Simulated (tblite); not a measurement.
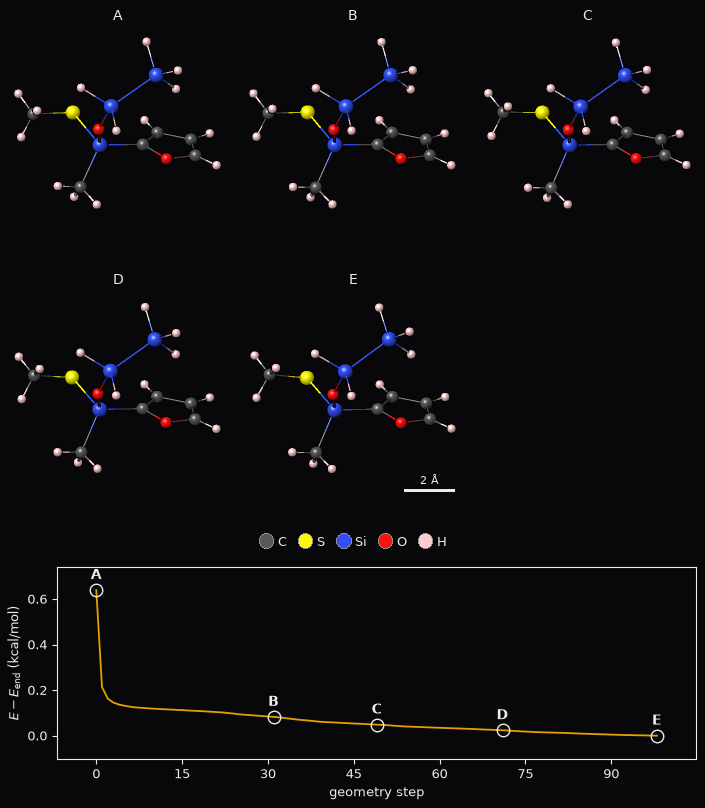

Frames of a relaxation of C₆H₁₄O₂SSi₃, marked on the history of the run. The picture is a ball-and-stick view, seen from a free direction.

Method: tblite 0.8.0, GFN2-xTB geometry optimisation, gas phase. 

Question: What happens along the run?

Answer: Over 98 geometry steps the energy falls by 0.64 kcal/mol. The largest moves after the best rigid fit, 0.32 Å, are those of H atoms. Largest moves by element: H 0.32 Å, C 0.18 Å, Si 0.09 Å, S 0.08 Å, O 0.06 Å. Near-neighbour distances that change, for instance: C–S 1.838 → 1.821 Å, C–Si 1.884 → 1.899 Å, C–H 1.098 → 1.085 Å, C–H 1.074 → 1.085 Å. From step 0 to 31: an H atom moves most (0.08 Å), energy −0.56 kcal/mol. From step 31 to 49: an H atom moves most (0.10 Å), energy −0.03 kcal/mol. From step 49 to 71: H atoms move most (0.10 Å), energy −0.02 kcal/mol. From step 71 to 98: an H atom moves most (0.09 Å), energy −0.02 kcal/mol.

| step | E − E(0), kcal/mol |
| --- | --- |
| 0 | 0.00 |
| 1 | -0.43 |
| 2 | -0.48 |
| 3 | -0.49 |
| 4 | -0.50 |
| 5 | -0.51 |
| 6 | -0.51 |
| 7 | -0.52 |
| 8 | -0.52 |
| 9 | -0.52 |
| 10 | -0.52 |
| 15 | -0.53 |
| 19 | -0.53 |
| 24 | -0.54 |
| 29 | -0.55 |
| 33 | -0.56 |
| 38 | -0.58 |
| 42 | -0.58 |
| 47 | -0.59 |
| 52 | -0.60 |
| 56 | -0.60 |
| 61 | -0.61 |
| 66 | -0.61 |
| 70 | -0.61 |
| 75 | -0.62 |
| 79 | -0.63 |
| 84 | -0.63 |
| 89 | -0.63 |
| 93 | -0.64 |
| 98 | -0.64 |

The GFN2-xTB geometry optimisation behind this (26 atoms in its input) needed 1.5 s (wall time) on 2 threads of Intel Xeon 6975P-C, with a peak memory of 0.19 GiB. The host was shared, so the time is rough.
